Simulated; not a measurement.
# Stretching the Ru chain started as a zigzag, part 3 of 4

Does stretching change the magnetism or the channel count of the Ru chain started as a zigzag?

DFT PBE, plane waves, PAW; relaxation of a chain's period (the session's first sound run).

So far, conductance of the lead as this run defines it (G₀): step 4 (the chain at a fixed length, period over the relaxed period …) 1.97; step 6 (other starting moments, period over the relaxed period 0.92 …) 0.355. Also absolute moment (μB): step 2 (relaxing the period) 1.54; step 3 (At a strained period, period over the relaxed period 0.88, k-mesh 1×1×26) 4.38.

### Step 7. Strain along the wire, period over the relaxed period 0.96, k-mesh 1×1×24

This step: DFT PBE, plane waves, PAW; relaxation at a fixed period.

The period is set to 0.96 times the relaxed one and the atoms relax within it: the two rows can move towards or away from each other, so bond angles take up part of the strain.

The cell differs from the one that the last finished run ended in (c 3.331 → 3.475 Å).

Input file input.yaml:

```yaml
crystal:
  lattice:
    - [9.0, 0.0, 0.0]
    - [0.0, 7.5, 0.0]
    - [0.0, 0.0, 3.4753344303]
  atoms:
    - { symbol: Ru, position: [0.429796408, 0.5, 0.0], spin: 0.52 }
    - { symbol: Ru, position: [0.570203592, 0.5, 0.5], spin: 0.52 }
magnetization:
  spin_polarized: true
kpoints:
  mp_grid: { grid: [1, 1, 24] }
scf:
  occupations: { method: fermi_dirac, width: 0.05 }
hamiltonian:
  xc: pbe
relax:
  max_steps: 40
```

On the command line:

```
$ dft run input.yaml --threads 4 --pin off --max-ram 8192MiB --backend cpu --events-out ev --progress --plain --runs-dir out
```

Numbers of over 12 decimals in the logs are rounded to 6 here.

The program printed:

```text
[...]
Crystal: 2 atoms, lattice volume = 234.585 Å³
Basis set: ecut = 420 eV, 4585 PW (Γ), exchange–correlation on 128×108×48 points (8 copies of the dense FFT grid, shifted against one another)
Bands: 21, of which v1, the nominal top of the filled ones, is band 16 counted from 1 (15 counted from 0)
Symmetry: 8 space group operations
[...]
k-points: 13 of 24
[...]
--- Forces (eV/Å), atoms counted from 1 ---
  atom   1  Ru    -0.00218691    -0.00000000     0.00000000
  atom   2  Ru     0.00218691     0.00000000     0.00000000
  max |Σ_I F_I| component: 0.00e0 eV/Å
--- Relaxed structure (8 steps of the walk, 6 accepted, 0 SCFs on fresh bases) ---
  F+E_penalty+E_count = -11750.54650394 eV   max|allowed force component| = 2.187e-3 eV/Å
  atoms:
    - { symbol: Ru, position: [0.418882, 0.500000, 0.0] }
    - { symbol: Ru, position: [0.581118, 0.500000, 0.5] }
[key lines of the parts left out:]
SCF converged after 5 iterations
Magnetization: 3.4794 μB (17.7397 up, 14.2603 down)
Free energy (F): -11750.546504 eV
Fermi energy:    -0.809545 eV
```

Elapsed: 12 s, on 4 threads of Arm Neoverse V2, shared host; peak memory 0.54 GiB; 46 s of CPU time.

The steps of the relaxation:

```
step  energy less that of the first step (eV)  largest force component (eV/Å)
   1                                   0.0000                          1.4183
   2                                  -0.0595                          0.3802
   3                                  -0.0756                          0.4840
   4                                  -0.0512                          0.9812
   5                                  -0.0932                          0.2914
   6                                  -0.0841                          0.5599
   7                                  -0.0972                          0.0286
   8                                  -0.0973                          0.0022
```

Relaxation steps 4, 6 were tried and not accepted.

The run keeps the 8 symmetry operations that it works with, so distortions that break them were not tested.

The atoms that moved most (Å):

```
atom      dx     dy     dz  length
 Ru1  -0.098  0.000  0.000   0.098
 Ru2   0.098  0.000  0.000   0.098
```

The relaxed structure:

```cif
data_structure
_symmetry_space_group_name_H-M 'P 1'
_symmetry_Int_Tables_number 1
_cell_length_a 9.0000
_cell_length_b 7.5000
_cell_length_c 3.4753
_cell_angle_alpha 90.000
_cell_angle_beta 90.000
_cell_angle_gamma 90.000
_cell_volume 234.59
loop_
_atom_site_label
_atom_site_type_symbol
_atom_site_fract_x
_atom_site_fract_y
_atom_site_fract_z
_atom_site_occupancy
Ru1 Ru 0.41888 0.50000 0.00000 1
Ru2 Ru 0.58112 0.50000 0.50000 1
```

The relaxation ends 49 meV an atom lower, with a largest force component of 0.0022 eV/Å.

### Step 8. The chain at a fixed length, period over the relaxed period 0.96, k-mesh 1×1×24

This step: DFT PBE, plane waves, PAW; channels and complex bands of a perfect chain.

The period is set to 0.96 times the relaxed one: the two rows can move towards or away from each other, so bond angles take up part of the strain.

input.yaml, the sections that differ from step 7:

```yaml
crystal:
  lattice:
    - [9.0, 0.0, 0.0]
    - [0.0, 7.5, 0.0]
    - [0.0, 0.0, 3.4753344303]
  atoms:
    - { symbol: Ru, position: [0.418881582, 0.5, 0.0], spin: 1.28 }
    - { symbol: Ru, position: [0.581118418, 0.5, 0.5], spin: 1.28 }
output:
  transmission:
    e_range: [-2, 2]
    de: 0.035
    kmesh: [1, 1]
    reduced_basis: true
    leads: [[0, 0]]
  stress: true
# magnetization, kpoints, scf, hamiltonian: as in step 7
# relax: removed
```

The program printed:

```text
[...]
Crystal: 2 atoms, lattice volume = 234.585 Å³
Basis set: ecut = 420 eV, 4585 PW (Γ)
Bands: 22, of which v1, the nominal top of the filled ones, is band 16 counted from 1 (15 counted from 0)
Symmetry: 8 space group operations
[...]
k-points: 13 of 24
[...]
Starting moments: Σ|m| = 2.56 μB on 2 of 2 sites
[...]
--- Transmission ---
  basis      : 595 plane waves across, 5 finite elements along
  points     : 1, standing for a mesh of 1 x 1
[...]
crystal 0  : Ru2, at the sites [0, 0], period 3.4753 Å: whole cells are its period
[...]
filled         : 0.2 meV over the level at which it is neutral
    channels       : 1.000000e0 up, 2.000000e0 down
[...]
[key lines of the parts left out:]
SCF converged after 10 iterations
Magnetization: 3.4793 μB (17.7397 up, 14.2603 down)
Free energy (F): -11750.546738 eV
Fermi energy:    -0.809645 eV
P = ⅓ Tr σ = -0.3091 GPa (-3.091 kbar)
```

It took 47 s on 4 threads; peak memory 0.68 GiB; 2.7 min of CPU time.

At the computed energy nearest the Fermi level there are 1 spin-up and 2 spin-down channels, and the thermal average gives 1.74 G₀.

### Step 9. Strain along the wire, period over the relaxed period 1, k-mesh 1×1×23

This step: DFT PBE, plane waves, PAW; relaxation at a fixed period.

The period is set to 1.0 times the relaxed one and the atoms relax within it, as the point of reference.

input.yaml, the sections that differ from step 8:

```yaml
crystal:
  lattice:
    - [9.0, 0.0, 0.0]
    - [0.0, 7.5, 0.0]
    - [0.0, 0.0, 3.6201400316]
  atoms:
    - { symbol: Ru, position: [0.429796408, 0.5, 0.0], spin: 0.52 }
    - { symbol: Ru, position: [0.570203592, 0.5, 0.5], spin: 0.52 }
kpoints:
  mp_grid: { grid: [1, 1, 23] }
relax:
  max_steps: 40
# magnetization, scf, hamiltonian: as in step 8
# output: removed
```

The program printed:

```text
[...]
Crystal: 2 atoms, lattice volume = 244.359 Å³
Basis set: ecut = 420 eV, 4755 PW (Γ), exchange–correlation on 128×108×50 points (8 copies of the dense FFT grid, shifted against one another)
Bands: 21, of which v1, the nominal top of the filled ones, is band 16 counted from 1 (15 counted from 0)
Symmetry: 8 space group operations
[...]
k-points: 12 of 23
[...]
--- Forces (eV/Å), atoms counted from 1 ---
  atom   1  Ru     0.00033744    -0.00000000    -0.00000000
  atom   2  Ru    -0.00033744     0.00000000     0.00000000
  max |Σ_I F_I| component: 5.42e-20 eV/Å
--- Relaxed structure (3 steps of the walk, 3 accepted, 0 SCFs on fresh bases) ---
  F+E_penalty+E_count = -11750.55498127 eV   max|allowed force component| = 3.374e-4 eV/Å
  atoms:
    - { symbol: Ru, position: [0.429996, 0.500000, 0] }
    - { symbol: Ru, position: [0.570004, 0.500000, 0.500000] }
[key lines of the parts left out:]
SCF converged after 5 iterations
Magnetization: 1.5112 μB (16.7556 up, 15.2444 down)
Free energy (F): -11750.554981 eV
Fermi energy:    -1.105349 eV
```

Run time: 4.6 s. Hardware: 4 threads; peak memory 0.53 GiB.

No atom moved by 0.005 Å in the relaxation.

### Step 10. At a set period, period over the relaxed period 1, k-mesh 1×1×23

This step: DFT PBE, plane waves, PAW; channels and complex bands of a perfect chain.

The period is set to 1.0 times the relaxed one, as the point of reference.

input.yaml, the sections that differ from step 9:

```yaml
crystal:
  lattice:
    - [9.0, 0.0, 0.0]
    - [0.0, 7.5, 0.0]
    - [0.0, 0.0, 3.6201400316]
  atoms:
    - { symbol: Ru, position: [0.4299957826, 0.5, 0.0], spin: 0.51 }
    - { symbol: Ru, position: [0.5700042174, 0.5, 0.5], spin: 0.51 }
output:
  transmission:
    e_range: [-2, 2]
    de: 0.035
    kmesh: [1, 1]
    reduced_basis: true
    leads: [[0, 0]]
  stress: true
# magnetization, kpoints, scf, hamiltonian: as in step 9
# relax: removed
```

The program printed:

```text
[...]
Crystal: 2 atoms, lattice volume = 244.359 Å³
Basis set: ecut = 420 eV, 4755 PW (Γ)
Bands: 21, of which v1, the nominal top of the filled ones, is band 16 counted from 1 (15 counted from 0)
Symmetry: 8 space group operations
[...]
k-points: 12 of 23
[...]
Starting moments: Σ|m| = 1.02 μB on 2 of 2 sites
[...]
--- Transmission ---
  basis      : 595 plane waves across, 5 finite elements along
  points     : 1, standing for a mesh of 1 x 1
[...]
crystal 0  : Ru2, at the sites [0, 0], period 3.6201 Å: whole cells are its period
[...]
filled         : 12.2 meV under the level at which it is neutral
    channels       : 2.000000e0 up, 3.000000e0 down
[...]
[key lines of the parts left out:]
SCF converged after 10 iterations
Magnetization: 1.5113 μB (16.7556 up, 15.2444 down)
Free energy (F): -11750.555117 eV
Fermi energy:    -1.105538 eV
P = ⅓ Tr σ = -0.0591 GPa (-0.591 kbar)
```

Run time: 45 s. Hardware: 4 threads; peak memory 0.65 GiB; 2.6 min of CPU time.

The open channels of the lead by energy, zero at the Fermi level:

```
energy (eV)  spin up  spin down
    -2.0000        2          2
    -1.7550        2          2
    -1.5100        2          2
    -1.2650        2          2
    -0.9850        3          0
    -0.7400        3          3
    -0.4950        5          3
    -0.2500        2          3
    -0.0050        2          3
     0.2400        2          3
     0.4850        0          3
     0.7650        0          1
     1.0100        1          0
     1.2550        4          1
     1.5000        2          2
     1.7450        2          2
```

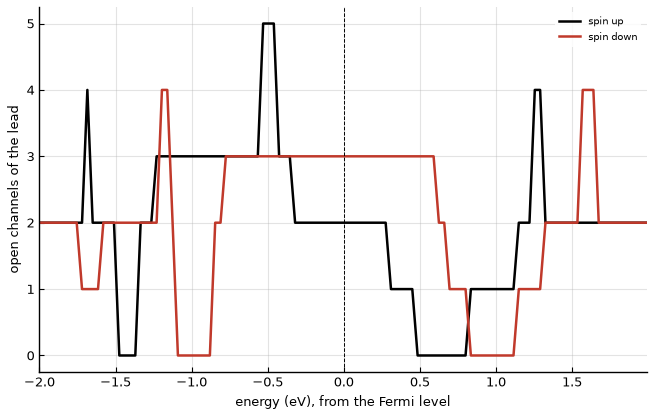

Open channels of the lead against energy.

At the computed energy nearest the Fermi level there are 2 spin-up and 3 spin-down channels, and the thermal average gives 2.50 G₀.

### Step 11. At a strained period, period over the relaxed period 1.04, k-mesh 1×1×22

This step: DFT PBE, plane waves, PAW; relaxation at a fixed period.

The period is set to 1.04 times the relaxed one and the atoms relax within it: the two rows can move towards or away from each other, so bond angles take up part of the strain.

The cell differs from the one that the last finished run ended in (c 3.620 → 3.765 Å).

input.yaml, the sections that differ from step 10:

```yaml
crystal:
  lattice:
    - [9.0, 0.0, 0.0]
    - [0.0, 7.5, 0.0]
    - [0.0, 0.0, 3.7649456328]
  atoms:
    - { symbol: Ru, position: [0.429796408, 0.5, 0.0], spin: 0.52 }
    - { symbol: Ru, position: [0.570203592, 0.5, 0.5], spin: 0.52 }
kpoints:
  mp_grid: { grid: [1, 1, 22] }
relax:
  max_steps: 40
# magnetization, scf, hamiltonian: as in step 10
# output: removed
```

The program printed:

```text
[...]
Crystal: 2 atoms, lattice volume = 254.134 Å³
Basis set: ecut = 420 eV, 4975 PW (Γ), exchange–correlation on 128×108×54 points (8 copies of the dense FFT grid, shifted against one another)
Bands: 21, of which v1, the nominal top of the filled ones, is band 16 counted from 1 (15 counted from 0)
Symmetry: 8 space group operations
[...]
k-points: 12 of 22
[...]
--- Forces (eV/Å), atoms counted from 1 ---
  atom   1  Ru     0.00001303     0.00000000     0.00000000
  atom   2  Ru    -0.00001303     0.00000000     0.00000000
  max |Σ_I F_I| component: 0.00e0 eV/Å
--- Relaxed structure (7 steps of the walk, 5 accepted, 0 SCFs on fresh bases) ---
  F+E_penalty+E_count = -11750.49295563 eV   max|allowed force component| = 1.303e-5 eV/Å
  atoms:
    - { symbol: Ru, position: [0.432881, 0.5, 0.0] }
    - { symbol: Ru, position: [0.567119, 0.5, 0.500000] }
[key lines of the parts left out:]
SCF converged after 6 iterations
Magnetization: 1.5553 μB (16.7776 up, 15.2224 down)
Free energy (F): -11750.492956 eV
Fermi energy:    -1.416041 eV
```

Run time: 9.9 s. Hardware: 4 threads; peak memory 0.55 GiB; 37 s of CPU time.

The relaxation ends 12 meV an atom lower, with a largest force component of 1.3e-5 eV/Å.

### Step 12. At a set period, period over the relaxed period 1.04, k-mesh 1×1×22

This step: DFT PBE, plane waves, PAW; channels and complex bands of a perfect chain.

The period is set to 1.04 times the relaxed one: the two rows can move towards or away from each other, so bond angles take up part of the strain.

input.yaml, the sections that differ from step 11:

```yaml
crystal:
  lattice:
    - [9.0, 0.0, 0.0]
    - [0.0, 7.5, 0.0]
    - [0.0, 0.0, 3.7649456328]
  atoms:
    - { symbol: Ru, position: [0.4328808415, 0.5, 0.0], spin: 0.51 }
    - { symbol: Ru, position: [0.5671191585, 0.5, 0.5], spin: 0.51 }
output:
  transmission:
    e_range: [-2, 2]
    de: 0.035
    kmesh: [1, 1]
    reduced_basis: true
    leads: [[0, 0]]
  stress: true
# magnetization, kpoints, scf, hamiltonian: as in step 11
# relax: removed
```

The program printed:

```text
[...]
Crystal: 2 atoms, lattice volume = 254.134 Å³
Basis set: ecut = 420 eV, 4975 PW (Γ)
Bands: 21, of which v1, the nominal top of the filled ones, is band 16 counted from 1 (15 counted from 0)
Symmetry: 8 space group operations
[...]
k-points: 12 of 22
[...]
Starting moments: Σ|m| = 1.02 μB on 2 of 2 sites
[...]
--- Transmission ---
  basis      : 595 plane waves across, 5 finite elements along
  points     : 1, standing for a mesh of 1 x 1
[...]
crystal 0  : Ru2, at the sites [0, 0], period 3.7649 Å: whole cells are its period
[...]
filled         : 2.2 meV under the level at which it is neutral
    channels       : 2.000000e0 up, 3.000000e0 down
[...]
[key lines of the parts left out:]
SCF converged after 10 iterations
Magnetization: 1.5552 μB (16.7776 up, 15.2224 down)
Free energy (F): -11750.493156 eV
Fermi energy:    -1.416260 eV
P = ⅓ Tr σ = -0.7689 GPa (-7.689 kbar)
```

Elapsed: 43 s, on 4 threads; peak memory 0.65 GiB.

At the computed energy nearest the Fermi level there are 2 spin-up and 3 spin-down channels, and the thermal average gives 2.50 G₀. The change of length costs 0.062 eV a cell and leaves an absolute moment of 1.56 μB a cell.

### Step 13. At a strained period, period over the relaxed period 1.08, k-mesh 1×1×21

This step: DFT PBE, plane waves, PAW; relaxation at a fixed period.

The period is set to 1.08 times the relaxed one and the atoms relax within it: the two rows can move towards or away from each other, so bond angles take up part of the strain.

The cell differs from the one that the last finished run ended in (c 3.765 → 3.910 Å).

input.yaml, the sections that differ from step 12:

```yaml
crystal:
  lattice:
    - [9.0, 0.0, 0.0]
    - [0.0, 7.5, 0.0]
    - [0.0, 0.0, 3.9097512341]
  atoms:
    - { symbol: Ru, position: [0.429796408, 0.5, 0.0], spin: 0.52 }
    - { symbol: Ru, position: [0.570203592, 0.5, 0.5], spin: 0.52 }
kpoints:
  mp_grid: { grid: [1, 1, 21] }
relax:
  max_steps: 40
# magnetization, scf, hamiltonian: as in step 12
# output: removed
```

The program printed:

```text
[...]
Crystal: 2 atoms, lattice volume = 263.908 Å³
Basis set: ecut = 420 eV, 5147 PW (Γ), exchange–correlation on 128×108×54 points (8 copies of the dense FFT grid, shifted against one another)
Bands: 21, of which v1, the nominal top of the filled ones, is band 16 counted from 1 (15 counted from 0)
Symmetry: 8 space group operations
[...]
k-points: 11 of 21
[...]
--- Forces (eV/Å), atoms counted from 1 ---
  atom   1  Ru    -0.00048204     0.00000000     0.00000000
  atom   2  Ru     0.00048204     0.00000000     0.00000000
  max |Σ_I F_I| component: 0.00e0 eV/Å
--- Relaxed structure (8 steps of the walk, 7 accepted, 0 SCFs on fresh bases) ---
  F+E_penalty+E_count = -11750.41657022 eV   max|allowed force component| = 4.820e-4 eV/Å
  atoms:
    - { symbol: Ru, position: [0.446013, 0.5, 0.0] }
    - { symbol: Ru, position: [0.553987, 0.5, 0.5] }
[key lines of the parts left out:]
SCF converged after 5 iterations
Magnetization: -0.0000 μB (16.0000 up, 16.0000 down)
Free energy (F): -11750.416570 eV
Fermi energy:    -1.443636 eV
```

Wall time 13 s (4 threads); peak memory 0.56 GiB; 48 s of CPU time.

The relaxation ends 89 meV an atom lower, with a largest force component of 4.8e-4 eV/Å. The starting moments have collapsed: the run ends non-magnetic.

### Step 14. The chain at a fixed length, period over the relaxed period 1.08, k-mesh 1×1×21

This step: DFT PBE, plane waves, PAW; channels and complex bands of a perfect chain.

The period is set to 1.08 times the relaxed one: the two rows can move towards or away from each other, so bond angles take up part of the strain.

input.yaml, the sections that differ from step 13:

```yaml
crystal:
  lattice:
    - [9.0, 0.0, 0.0]
    - [0.0, 7.5, 0.0]
    - [0.0, 0.0, 3.9097512341]
  atoms:
    - { symbol: Ru, position: [0.4460128167, 0.5, 0.0], spin: 2.0 }
    - { symbol: Ru, position: [0.5539871833, 0.5, 0.5], spin: 2.0 }
output:
  transmission:
    e_range: [-2, 2]
    de: 0.035
    kmesh: [1, 1]
    reduced_basis: true
    leads: [[0, 0]]
  stress: true
# magnetization, kpoints, scf, hamiltonian: as in step 13
# relax: removed
```

The program printed:

```text
[...]
Crystal: 2 atoms, lattice volume = 263.908 Å³
Basis set: ecut = 420 eV, 5147 PW (Γ)
Bands: 22, of which v1, the nominal top of the filled ones, is band 16 counted from 1 (15 counted from 0)
Symmetry: 8 space group operations
[...]
k-points: 11 of 21
[...]
Starting moments: Σ|m| = 4 μB on 2 of 2 sites
[...]
--- Transmission ---
  basis      : 595 plane waves across, 5 finite elements along
  points     : 1, standing for a mesh of 1 x 1
[...]
crystal 0  : Ru2, at the sites [0, 0], period 3.9098 Å: whole cells are its period
[...]
filled         : 11.0 meV over the level at which it is neutral
    channels       : 3.000000e0 up, 3.000000e0 down
[...]
[key lines of the parts left out:]
SCF converged after 11 iterations
Magnetization: 0.0000 μB (16.0000 up, 16.0000 down)
Free energy (F): -11750.416695 eV
Fermi energy:    -1.443757 eV
P = ⅓ Tr σ = -0.3266 GPa (-3.266 kbar)
```

The job ended after 36 s (4 threads; peak memory 0.61 GiB; 2.1 min of CPU time).

At the computed energy nearest the Fermi level there are 3 spin-up and 3 spin-down channels, and the thermal average gives 3.00 G₀. The change of length costs 0.137 eV a cell and leaves no moment.

### Step 15. At a strained period, period over the relaxed period 1.13, k-mesh 1×1×20

This step: DFT PBE, plane waves, PAW; relaxation at a fixed period.

The period is set to 1.13 times the relaxed one and the atoms relax within it: the two rows can move towards or away from each other, so bond angles take up part of the strain.

The cell differs from the one that the last finished run ended in (c 3.910 → 4.091 Å).

input.yaml, the sections that differ from step 14:

```yaml
crystal:
  lattice:
    - [9.0, 0.0, 0.0]
    - [0.0, 7.5, 0.0]
    - [0.0, 0.0, 4.0907582357]
  atoms:
    - { symbol: Ru, position: [0.429796408, 0.5, 0.0], spin: 0.52 }
    - { symbol: Ru, position: [0.570203592, 0.5, 0.5], spin: 0.52 }
kpoints:
  mp_grid: { grid: [1, 1, 20] }
relax:
  max_steps: 40
# magnetization, scf, hamiltonian: as in step 14
# output: removed
```

The program printed:

```text
[...]
Crystal: 2 atoms, lattice volume = 276.126 Å³
Basis set: ecut = 420 eV, 5399 PW (Γ), exchange–correlation on 128×108×60 points (8 copies of the dense FFT grid, shifted against one another)
Bands: 21, of which v1, the nominal top of the filled ones, is band 16 counted from 1 (15 counted from 0)
Symmetry: 8 space group operations
[...]
k-points: 11 of 20
[...]
--- Forces (eV/Å), atoms counted from 1 ---
  atom   1  Ru    -0.00415428     0.00000000     0.00000000
  atom   2  Ru     0.00415428     0.00000000     0.00000000
  max |Σ_I F_I| component: 8.67e-19 eV/Å
--- Relaxed structure (7 steps of the walk, 6 accepted, 0 SCFs on fresh bases) ---
  F+E_penalty+E_count = -11750.24835684 eV   max|allowed force component| = 4.154e-3 eV/Å
  atoms:
    - { symbol: Ru, position: [0.449666, 0.5, 0.0] }
    - { symbol: Ru, position: [0.550334, 0.5, 0.500000] }
[key lines of the parts left out:]
SCF converged after 6 iterations
Magnetization: 0.0000 μB (16.0000 up, 16.0000 down)
Free energy (F): -11750.248357 eV
Fermi energy:    -1.790450 eV
```

The job ended after 13 s (4 threads; peak memory 0.57 GiB).

The relaxation ends 212 meV an atom lower, with a largest force component of 0.0042 eV/Å. The starting moments have collapsed: the run ends non-magnetic.

[end of part 3 of 4]

[Logs are printed without paths, hosts, clocks, repeated set-up lines and the standing remarks that a program may print on its own settings, such as how far it seeks lower states.]

[Hosts, paths, dates, database ids (printed as entryN), source tags and the programs' standing remarks are cut or masked in the printed files.]
